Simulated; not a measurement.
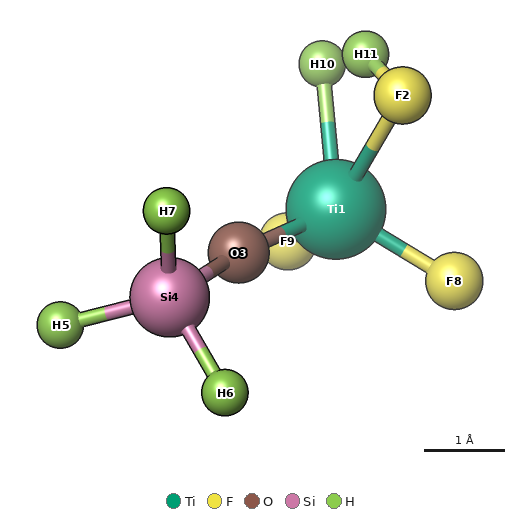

Figure 1. The input geometry (ball-and-stick view, seen at a tilt; atoms are numbered from 1 in the order of the input). Sticks mark near contacts. Bond lengths as drawn: F–H 1.09 Å, F–Ti 1.74 to 2.13 Å, H–Si 1.49 Å, H–Ti 1.89 Å, O–Si 1.69 Å and O–Ti 1.75 Å.

# TiSiH5OF3: molecular dynamics (part 1 of 3)

System: TiSiH5OF3.
Method: RKS B3LYP-D4/def2-SVP.

It belongs to a series of runs on one base structure; here: dynamics from the highest image of the converged band. Figures and captions count atoms from 1; the log counts them from 0 in places.

The input:
```yaml
crystal:
  periodic: [false, false, false]
  atoms:
    - { symbol: Ti, position_ang: [-0.44142, -0.061005, -0.270467] }
    - { symbol: F, position_ang: [0.136179, 0.547198, 1.68368] }
    - { symbol: O, position_ang: [1.036915, -0.939453, -0.586339] }
    - { symbol: Si, position_ang: [2.639504, -1.446177, -0.770521] }
    - { symbol: H, position_ang: [2.63933, -2.729698, -1.520148] }
    - { symbol: H, position_ang: [3.38245, -0.401091, -1.523545] }
    - { symbol: H, position_ang: [3.227303, -1.630408, 0.582582] }
    - { symbol: F, position_ang: [-0.396805, 1.604873, -0.771195] }
    - { symbol: F, position_ang: [-1.634865, -0.74292, -1.337858] }
    - { symbol: H, position_ang: [-1.433783, -0.759408, 1.1811] }
    - { symbol: H, position_ang: [-0.708908, -0.14421, 1.752213] }
basis:
  gaussian: { orbitals: def2-SVP }
hamiltonian:
  xc: b3lyp
  dispersion: d4
md:
  timestep: 0.5
  n_steps: 200
  ensemble: nve
  temperature: 300.0
  initial_velocities: maxwell_boltzmann
  seed: 7229
```

Machine: 4 threads of Arm Neoverse V2, 24 GiB of memory available, shared host.

Run as:
```bash
dft run input.yaml --threads 4 --pin off --max-ram 5120MiB --backend cpu --events-out ev --progress --plain --runs-dir out
```

What the program printed:
```
Engine: dft, aarch64-unknown-linux-gnu
Functional definition: B3LYP
  parameter a0 = 0.2
  parameter ax = 0.72
  parameter ac = 0.81
  exchange = (1 - a0 - ax)*slater_x + ax*b88_x + a0*exact_x
  correlation = (1 - ac)*vwn_rpa_c + ac*lyp_c
1406 factors; integrals over basis functions are off by at most 3.1e-4 eV
mean field evaluation 1: about -41253.4366 eV, gradient 8.3e1 eV
mean field evaluation 2: about -40911.7088 eV, gradient 4.4e2 eV
mean field evaluation 4: about -41264.1443 eV, gradient 2.6e1 eV
mean field evaluation 8: about -41265.5606 eV, gradient 2.6e-1 eV
mean field evaluation 16: about -41265.5936 eV, gradient 7.3e-5 eV
mean field -41265.59358386 eV, -1516.4825933831 hartree, gradient 2.1e-5 eV, S^2 0.000000; 0 other end points of the search recorded, 0 dependent functions left out
the calculation of the forces begins
reference -41265.59396844 eV, -1516.4826075159 hartree; 38, 38 occupied and 92, 92 virtual orbitals, 1406 factors
md step     0: t =     0.00 fs  T =   300.0 K  F+E_penalty+E_count = -41265.94794412 eV  E_kin = 0.349002 eV  conserved = -41265.59894213 eV  (31 SCF iters)
these checks for a lower state are left out or cut short: starts, cluster_reference, orbital_swaps, neighbouring_geometries, increment
1406 factors; integrals over basis functions are off by at most 3.1e-4 eV
mean field -41265.59351710 eV, -1516.4825909294 hartree, gradient 1.7e-5 eV, S^2 0.000000; 0 other end points of the search recorded, 0 dependent functions left out
the calculation of the forces begins
reference -41265.59390160 eV, -1516.4826050596 hartree; 38, 38 occupied and 92, 92 virtual orbitals, 1406 factors
md step     1: t =     0.50 fs  T =   296.0 K  F+E_penalty+E_count = -41265.94328740 eV  E_kin = 0.344342 eV  conserved = -41265.59894585 eV  (37 SCF iters, 3 dispersion substeps)
[... from here on the SCF iterations and repeated set-up lines of each step are left out, up to the last step ...]
md step     2: t =     1.00 fs  T =   284.4 K  F+E_penalty+E_count = -41265.92973076 eV  E_kin = 0.330838 eV  conserved = -41265.59889310 eV  (37 SCF iters, 3 dispersion substeps)
md step     3: t =     1.50 fs  T =   266.1 K  F+E_penalty+E_count = -41265.90837532 eV  E_kin = 0.309589 eV  conserved = -41265.59878631 eV  (37 SCF iters, 3 dispersion substeps)
md step     4: t =     2.00 fs  T =   242.7 K  F+E_penalty+E_count = -41265.88100988 eV  E_kin = 0.282377 eV  conserved = -41265.59863251 eV  (37 SCF iters, 3 dispersion substeps)
md step     5: t =     2.50 fs  T =   216.3 K  F+E_penalty+E_count = -41265.85004645 eV  E_kin = 0.251600 eV  conserved = -41265.59844678 eV  (36 SCF iters, 3 dispersion substeps)
md step     6: t =     3.00 fs  T =   189.2 K  F+E_penalty+E_count = -41265.81834659 eV  E_kin = 0.220095 eV  conserved = -41265.59825123 eV  (36 SCF iters, 3 dispersion substeps)
md step     7: t =     3.50 fs  T =   164.0 K  F+E_penalty+E_count = -41265.78890887 eV  E_kin = 0.190835 eV  conserved = -41265.59807353 eV  (35 SCF iters, 3 dispersion substeps)
md step     8: t =     4.00 fs  T =   143.1 K  F+E_penalty+E_count = -41265.76445691 eV  E_kin = 0.166516 eV  conserved = -41265.59794066 eV  (29 SCF iters, 3 dispersion substeps)
md step     9: t =     4.50 fs  T =   128.2 K  F+E_penalty+E_count = -41265.74702522 eV  E_kin = 0.149153 eV  conserved = -41265.59787268 eV  (27 SCF iters, 3 dispersion substeps)
md step    10: t =     5.00 fs  T =   120.1 K  F+E_penalty+E_count = -41265.73764841 eV  E_kin = 0.139771 eV  conserved = -41265.59787772 eV  (28 SCF iters, 3 dispersion substeps)
md step    11: t =     5.50 fs  T =   118.9 K  F+E_penalty+E_count = -41265.73623549 eV  E_kin = 0.138286 eV  conserved = -41265.59794916 eV  (29 SCF iters, 3 dispersion substeps)
md step    12: t =     6.00 fs  T =   123.4 K  F+E_penalty+E_count = -41265.74166381 eV  E_kin = 0.143595 eV  conserved = -41265.59806873 eV  (28 SCF iters, 3 dispersion substeps)
md step    13: t =     6.50 fs  T =   132.2 K  F+E_penalty+E_count = -41265.75206047 eV  E_kin = 0.153850 eV  conserved = -41265.59821069 eV  (35 SCF iters, 3 dispersion substeps)
md step    14: t =     7.00 fs  T =   143.4 K  F+E_penalty+E_count = -41265.76519843 eV  E_kin = 0.166850 eV  conserved = -41265.59834830 eV  (37 SCF iters, 3 dispersion substeps)
md step    15: t =     7.50 fs  T =   155.1 K  F+E_penalty+E_count = -41265.77890948 eV  E_kin = 0.180450 eV  conserved = -41265.59845931 eV  (37 SCF iters, 3 dispersion substeps)
md step    16: t =     8.00 fs  T =   165.8 K  F+E_penalty+E_count = -41265.79142708 eV  E_kin = 0.192897 eV  conserved = -41265.59853052 eV  (37 SCF iters, 3 dispersion substeps)
md step    17: t =     8.50 fs  T =   174.5 K  F+E_penalty+E_count = -41265.80159742 eV  E_kin = 0.203040 eV  conserved = -41265.59855741 eV  (37 SCF iters, 3 dispersion substeps)
md step    18: t =     9.00 fs  T =   180.9 K  F+E_penalty+E_count = -41265.80894508 eV  E_kin = 0.210401 eV  conserved = -41265.59854369 eV  (31 SCF iters, 3 dispersion substeps)
md step    19: t =     9.50 fs  T =   184.9 K  F+E_penalty+E_count = -41265.81360916 eV  E_kin = 0.215110 eV  conserved = -41265.59849870 eV  (37 SCF iters, 3 dispersion substeps)
md step    20: t =    10.00 fs  T =   187.2 K  F+E_penalty+E_count = -41265.81619470 eV  E_kin = 0.217761 eV  conserved = -41265.59843408 eV  (37 SCF iters, 3 dispersion substeps)
md step    21: t =    10.50 fs  T =   188.4 K  F+E_penalty+E_count = -41265.81759155 eV  E_kin = 0.219231 eV  conserved = -41265.59836098 eV  (36 SCF iters, 3 dispersion substeps)
md step    22: t =    11.00 fs  T =   189.6 K  F+E_penalty+E_count = -41265.81880434 eV  E_kin = 0.220515 eV  conserved = -41265.59828916 eV  (35 SCF iters, 3 dispersion substeps)
md step    23: t =    11.50 fs  T =   191.3 K  F+E_penalty+E_count = -41265.82081367 eV  E_kin = 0.222587 eV  conserved = -41265.59822660 eV  (36 SCF iters, 3 dispersion substeps)
md step    24: t =    12.00 fs  T =   194.5 K  F+E_penalty+E_count = -41265.82446870 eV  E_kin = 0.226289 eV  conserved = -41265.59818011 eV  (36 SCF iters, 3 dispersion substeps)
md step    25: t =    12.50 fs  T =   199.6 K  F+E_penalty+E_count = -41265.83039511 eV  E_kin = 0.232239 eV  conserved = -41265.59815620 eV  (36 SCF iters, 3 dispersion substeps)
md step    26: t =    13.00 fs  T =   206.9 K  F+E_penalty+E_count = -41265.83890004 eV  E_kin = 0.240738 eV  conserved = -41265.59816221 eV  (35 SCF iters, 3 dispersion substeps)
md step    27: t =    13.50 fs  T =   216.3 K  F+E_penalty+E_count = -41265.84986017 eV  E_kin = 0.251653 eV  conserved = -41265.59820692 eV  (36 SCF iters, 3 dispersion substeps)
md step    28: t =    14.00 fs  T =   227.2 K  F+E_penalty+E_count = -41265.86259043 eV  E_kin = 0.264291 eV  conserved = -41265.59829977 eV  (36 SCF iters, 3 dispersion substeps)
md step    29: t =    14.50 fs  T =   238.3 K  F+E_penalty+E_count = -41265.87571317 eV  E_kin = 0.277266 eV  conserved = -41265.59844766 eV  (37 SCF iters, 3 dispersion substeps)
md step    30: t =    15.00 fs  T =   247.9 K  F+E_penalty+E_count = -41265.88708906 eV  E_kin = 0.288443 eV  conserved = -41265.59864563 eV  (37 SCF iters, 3 dispersion substeps)
md step    31: t =    15.50 fs  T =   253.7 K  F+E_penalty+E_count = -41265.89394743 eV  E_kin = 0.295085 eV  conserved = -41265.59886250 eV  (37 SCF iters, 3 dispersion substeps)
md step    32: t =    16.00 fs  T =   253.1 K  F+E_penalty+E_count = -41265.89342480 eV  E_kin = 0.294399 eV  conserved = -41265.59902546 eV  (36 SCF iters, 3 dispersion substeps)
md step    33: t =    16.50 fs  T =   244.7 K  F+E_penalty+E_count = -41265.88369808 eV  E_kin = 0.284673 eV  conserved = -41265.59902518 eV  (36 SCF iters, 3 dispersion substeps)
md step    34: t =    17.00 fs  T =   229.3 K  F+E_penalty+E_count = -41265.86557650 eV  E_kin = 0.266808 eV  conserved = -41265.59876878 eV  (36 SCF iters, 3 dispersion substeps)
md step    35: t =    17.50 fs  T =   211.0 K  F+E_penalty+E_count = -41265.84370599 eV  E_kin = 0.245420 eV  conserved = -41265.59828553 eV  (37 SCF iters, 3 dispersion substeps)
md step    36: t =    18.00 fs  T =   196.1 K  F+E_penalty+E_count = -41265.82587991 eV  E_kin = 0.228080 eV  conserved = -41265.59779987 eV  (32 SCF iters, 3 dispersion substeps)
md step    37: t =    18.50 fs  T =   190.8 K  F+E_penalty+E_count = -41265.81957550 eV  E_kin = 0.221947 eV  conserved = -41265.59762899 eV  (37 SCF iters, 3 dispersion substeps)
md step    38: t =    19.00 fs  T =   197.2 K  F+E_penalty+E_count = -41265.82733582 eV  E_kin = 0.229414 eV  conserved = -41265.59792133 eV  (37 SCF iters, 3 dispersion substeps)
md step    39: t =    19.50 fs  T =   211.6 K  F+E_penalty+E_count = -41265.84469803 eV  E_kin = 0.246194 eV  conserved = -41265.59850371 eV  (37 SCF iters, 3 dispersion substeps)
md step    40: t =    20.00 fs  T =   226.7 K  F+E_penalty+E_count = -41265.86272795 eV  E_kin = 0.263692 eV  conserved = -41265.59903644 eV  (37 SCF iters, 3 dispersion substeps)
md step    41: t =    20.50 fs  T =   235.3 K  F+E_penalty+E_count = -41265.87303332 eV  E_kin = 0.273751 eV  conserved = -41265.59928205 eV  (36 SCF iters, 3 dispersion substeps)
md step    42: t =    21.00 fs  T =   234.0 K  F+E_penalty+E_count = -41265.87144724 eV  E_kin = 0.272237 eV  conserved = -41265.59921016 eV  (36 SCF iters, 3 dispersion substeps)
md step    43: t =    21.50 fs  T =   223.3 K  F+E_penalty+E_count = -41265.85869532 eV  E_kin = 0.259768 eV  conserved = -41265.59892713 eV  (35 SCF iters, 3 dispersion substeps)
md step    44: t =    22.00 fs  T =   206.6 K  F+E_penalty+E_count = -41265.83893008 eV  E_kin = 0.240365 eV  conserved = -41265.59856521 eV  (36 SCF iters, 3 dispersion substeps)
md step    45: t =    22.50 fs  T =   188.7 K  F+E_penalty+E_count = -41265.81772007 eV  E_kin = 0.219495 eV  conserved = -41265.59822490 eV  (36 SCF iters, 3 dispersion substeps)
md step    46: t =    23.00 fs  T =   174.0 K  F+E_penalty+E_count = -41265.80041993 eV  E_kin = 0.202451 eV  conserved = -41265.59796887 eV  (37 SCF iters, 3 dispersion substeps)
md step    47: t =    23.50 fs  T =   166.1 K  F+E_penalty+E_count = -41265.79110101 eV  E_kin = 0.193266 eV  conserved = -41265.59783546 eV  (36 SCF iters, 3 dispersion substeps)
md step    48: t =    24.00 fs  T =   166.8 K  F+E_penalty+E_count = -41265.79187863 eV  E_kin = 0.194026 eV  conserved = -41265.59785233 eV  (35 SCF iters, 3 dispersion substeps)
md step    49: t =    24.50 fs  T =   175.7 K  F+E_penalty+E_count = -41265.80245287 eV  E_kin = 0.204411 eV  conserved = -41265.59804196 eV  (37 SCF iters, 3 dispersion substeps)
md step    50: t =    25.00 fs  T =   190.3 K  F+E_penalty+E_count = -41265.81982013 eV  E_kin = 0.221413 eV  conserved = -41265.59840669 eV  (37 SCF iters, 3 dispersion substeps)
md step    51: t =    25.50 fs  T =   205.8 K  F+E_penalty+E_count = -41265.83836844 eV  E_kin = 0.239473 eV  conserved = -41265.59889581 eV  (37 SCF iters, 3 dispersion substeps)
md step    52: t =    26.00 fs  T =   216.2 K  F+E_penalty+E_count = -41265.85084354 eV  E_kin = 0.251481 eV  conserved = -41265.59936252 eV  (37 SCF iters, 3 dispersion substeps)
md step    53: t =    26.50 fs  T =   216.0 K  F+E_penalty+E_count = -41265.85078116 eV  E_kin = 0.251232 eV  conserved = -41265.59954955 eV  (37 SCF iters, 3 dispersion substeps)
md step    54: t =    27.00 fs  T =   203.9 K  F+E_penalty+E_count = -41265.83642147 eV  E_kin = 0.237223 eV  conserved = -41265.59919828 eV  (31 SCF iters, 3 dispersion substeps)
md step    55: t =    27.50 fs  T =   185.6 K  F+E_penalty+E_count = -41265.81425364 eV  E_kin = 0.215926 eV  conserved = -41265.59832780 eV  (37 SCF iters, 3 dispersion substeps)
md step    56: t =    28.00 fs  T =   172.5 K  F+E_penalty+E_count = -41265.79814294 eV  E_kin = 0.200691 eV  conserved = -41265.59745188 eV  (37 SCF iters, 3 dispersion substeps)
md step    57: t =    28.50 fs  T =   175.5 K  F+E_penalty+E_count = -41265.80141632 eV  E_kin = 0.204139 eV  conserved = -41265.59727776 eV  (30 SCF iters, 3 dispersion substeps)
md step    58: t =    29.00 fs  T =   196.6 K  F+E_penalty+E_count = -41265.82664925 eV  E_kin = 0.228665 eV  conserved = -41265.59798465 eV  (37 SCF iters, 3 dispersion substeps)
md step    59: t =    29.50 fs  T =   227.0 K  F+E_penalty+E_count = -41265.86314230 eV  E_kin = 0.264131 eV  conserved = -41265.59901150 eV  (37 SCF iters, 3 dispersion substeps)
md step    60: t =    30.00 fs  T =   253.8 K  F+E_penalty+E_count = -41265.89494734 eV  E_kin = 0.295277 eV  conserved = -41265.59966993 eV  (36 SCF iters, 3 dispersion substeps)
md step    61: t =    30.50 fs  T =   267.7 K  F+E_penalty+E_count = -41265.91109437 eV  E_kin = 0.311377 eV  conserved = -41265.59971725 eV  (35 SCF iters, 3 dispersion substeps)
md step    62: t =    31.00 fs  T =   266.8 K  F+E_penalty+E_count = -41265.90973548 eV  E_kin = 0.310407 eV  conserved = -41265.59932841 eV  (35 SCF iters, 3 dispersion substeps)
md step    63: t =    31.50 fs  T =   255.5 K  F+E_penalty+E_count = -41265.89601291 eV  E_kin = 0.297220 eV  conserved = -41265.59879256 eV  (35 SCF iters, 3 dispersion substeps)
md step    64: t =    32.00 fs  T =   240.3 K  F+E_penalty+E_count = -41265.87781471 eV  E_kin = 0.279498 eV  conserved = -41265.59831690 eV  (36 SCF iters, 3 dispersion substeps)
md step    65: t =    32.50 fs  T =   227.3 K  F+E_penalty+E_count = -41265.86244200 eV  E_kin = 0.264439 eV  conserved = -41265.59800262 eV  (36 SCF iters, 3 dispersion substeps)
md step    66: t =    33.00 fs  T =   220.9 K  F+E_penalty+E_count = -41265.85484969 eV  E_kin = 0.256971 eV  conserved = -41265.59787841 eV  (36 SCF iters, 3 dispersion substeps)
md step    67: t =    33.50 fs  T =   222.7 K  F+E_penalty+E_count = -41265.85701887 eV  E_kin = 0.259073 eV  conserved = -41265.59794564 eV  (29 SCF iters, 3 dispersion substeps)
md step    68: t =    34.00 fs  T =   231.8 K  F+E_penalty+E_count = -41265.86787036 eV  E_kin = 0.269676 eV  conserved = -41265.59819391 eV  (36 SCF iters, 3 dispersion substeps)
md step    69: t =    34.50 fs  T =   244.9 K  F+E_penalty+E_count = -41265.88345303 eV  E_kin = 0.284857 eV  conserved = -41265.59859625 eV  (35 SCF iters, 3 dispersion substeps)
md step    70: t =    35.00 fs  T =   256.5 K  F+E_penalty+E_count = -41265.89748502 eV  E_kin = 0.298404 eV  conserved = -41265.59908099 eV  (36 SCF iters, 3 dispersion substeps)
md step    71: t =    35.50 fs  T =   260.6 K  F+E_penalty+E_count = -41265.90264526 eV  E_kin = 0.303150 eV  conserved = -41265.59949540 eV  (35 SCF iters, 3 dispersion substeps)
md step    72: t =    36.00 fs  T =   252.3 K  F+E_penalty+E_count = -41265.89307947 eV  E_kin = 0.293475 eV  conserved = -41265.59960432 eV  (32 SCF iters, 3 dispersion substeps)
md step    73: t =    36.50 fs  T =   231.0 K  F+E_penalty+E_count = -41265.86796904 eV  E_kin = 0.268769 eV  conserved = -41265.59919959 eV  (34 SCF iters, 3 dispersion substeps)
md step    74: t =    37.00 fs  T =   202.9 K  F+E_penalty+E_count = -41265.83435063 eV  E_kin = 0.236008 eV  conserved = -41265.59834241 eV  (35 SCF iters, 3 dispersion substeps)
md step    75: t =    37.50 fs  T =   179.0 K  F+E_penalty+E_count = -41265.80572036 eV  E_kin = 0.208205 eV  conserved = -41265.59751490 eV  (37 SCF iters, 3 dispersion substeps)
md step    76: t =    38.00 fs  T =   169.6 K  F+E_penalty+E_count = -41265.79466555 eV  E_kin = 0.197342 eV  conserved = -41265.59732372 eV  (29 SCF iters, 3 dispersion substeps)
md step    77: t =    38.50 fs  T =   177.2 K  F+E_penalty+E_count = -41265.80407967 eV  E_kin = 0.206178 eV  conserved = -41265.59790180 eV  (37 SCF iters, 3 dispersion substeps)
md step    78: t =    39.00 fs  T =   194.7 K  F+E_penalty+E_count = -41265.82526154 eV  E_kin = 0.226497 eV  conserved = -41265.59876468 eV  (37 SCF iters, 3 dispersion substeps)
md step    79: t =    39.50 fs  T =   211.0 K  F+E_penalty+E_count = -41265.84483915 eV  E_kin = 0.245510 eV  conserved = -41265.59932878 eV  (36 SCF iters, 3 dispersion substeps)
md step    80: t =    40.00 fs  T =   218.4 K  F+E_penalty+E_count = -41265.85344567 eV  E_kin = 0.254065 eV  conserved = -41265.59938020 eV  (35 SCF iters, 3 dispersion substeps)
md step    81: t =    40.50 fs  T =   215.1 K  F+E_penalty+E_count = -41265.84934654 eV  E_kin = 0.250290 eV  conserved = -41265.59905637 eV  (36 SCF iters, 3 dispersion substeps)
md step    82: t =    41.00 fs  T =   204.8 K  F+E_penalty+E_count = -41265.83679907 eV  E_kin = 0.238202 eV  conserved = -41265.59859715 eV  (36 SCF iters, 3 dispersion substeps)
md step    83: t =    41.50 fs  T =   192.9 K  F+E_penalty+E_count = -41265.82254166 eV  E_kin = 0.224360 eV  conserved = -41265.59818154 eV  (36 SCF iters, 3 dispersion substeps)
md step    84: t =    42.00 fs  T =   184.9 K  F+E_penalty+E_count = -41265.81295231 eV  E_kin = 0.215055 eV  conserved = -41265.59789751 eV  (37 SCF iters, 3 dispersion substeps)
md step    85: t =    42.50 fs  T =   184.6 K  F+E_penalty+E_count = -41265.81251368 eV  E_kin = 0.214739 eV  conserved = -41265.59777438 eV  (37 SCF iters, 3 dispersion substeps)
md step    86: t =    43.00 fs  T =   193.8 K  F+E_penalty+E_count = -41265.82321741 eV  E_kin = 0.225402 eV  conserved = -41265.59781561 eV  (29 SCF iters, 3 dispersion substeps)
md step    87: t =    43.50 fs  T =   211.8 K  F+E_penalty+E_count = -41265.84441867 eV  E_kin = 0.246397 eV  conserved = -41265.59802138 eV  (36 SCF iters, 3 dispersion substeps)
md step    88: t =    44.00 fs  T =   235.9 K  F+E_penalty+E_count = -41265.87284672 eV  E_kin = 0.274462 eV  conserved = -41265.59838497 eV  (37 SCF iters, 3 dispersion substeps)
md step    89: t =    44.50 fs  T =   261.2 K  F+E_penalty+E_count = -41265.90279475 eV  E_kin = 0.303921 eV  conserved = -41265.59887326 eV  (36 SCF iters, 3 dispersion substeps)
md step    90: t =    45.00 fs  T =   281.4 K  F+E_penalty+E_count = -41265.92679366 eV  E_kin = 0.327406 eV  conserved = -41265.59938729 eV  (36 SCF iters, 3 dispersion substeps)
md step    91: t =    45.50 fs  T =   290.2 K  F+E_penalty+E_count = -41265.93731207 eV  E_kin = 0.337578 eV  conserved = -41265.59973377 eV  (31 SCF iters, 3 dispersion substeps)
md step    92: t =    46.00 fs  T =   283.8 K  F+E_penalty+E_count = -41265.92983335 eV  E_kin = 0.330178 eV  conserved = -41265.59965548 eV  (36 SCF iters, 3 dispersion substeps)
md step    93: t =    46.50 fs  T =   264.4 K  F+E_penalty+E_count = -41265.90658824 eV  E_kin = 0.307569 eV  conserved = -41265.59901890 eV  (36 SCF iters, 3 dispersion substeps)
md step    94: t =    47.00 fs  T =   240.7 K  F+E_penalty+E_count = -41265.87811957 eV  E_kin = 0.280048 eV  conserved = -41265.59807174 eV  (37 SCF iters, 3 dispersion substeps)
md step    95: t =    47.50 fs  T =   224.9 K  F+E_penalty+E_count = -41265.85912527 eV  E_kin = 0.261681 eV  conserved = -41265.59744394 eV  (37 SCF iters, 3 dispersion substeps)
md step    96: t =    48.00 fs  T =   224.8 K  F+E_penalty+E_count = -41265.85912549 eV  E_kin = 0.261504 eV  conserved = -41265.59762131 eV  (37 SCF iters, 3 dispersion substeps)
md step    97: t =    48.50 fs  T =   238.2 K  F+E_penalty+E_count = -41265.87549651 eV  E_kin = 0.277071 eV  conserved = -41265.59842562 eV  (37 SCF iters, 3 dispersion substeps)
md step    98: t =    49.00 fs  T =   255.1 K  F+E_penalty+E_count = -41265.89599365 eV  E_kin = 0.296774 eV  conserved = -41265.59921933 eV  (36 SCF iters, 3 dispersion substeps)
md step    99: t =    49.50 fs  T =   265.1 K  F+E_penalty+E_count = -41265.90799469 eV  E_kin = 0.308457 eV  conserved = -41265.59953727 eV  (35 SCF iters, 3 dispersion substeps)
md step   100: t =    50.00 fs  T =   263.3 K  F+E_penalty+E_count = -41265.90565211 eV  E_kin = 0.306294 eV  conserved = -41265.59935848 eV  (35 SCF iters, 3 dispersion substeps)
```

The B3LYP-D4/def2-SVP dynamics run behind this (11 atoms in its input) took 8 min (wall time) on 4 threads of Arm Neoverse V2. The machine was shared, so the time is rough. The program was a development build.
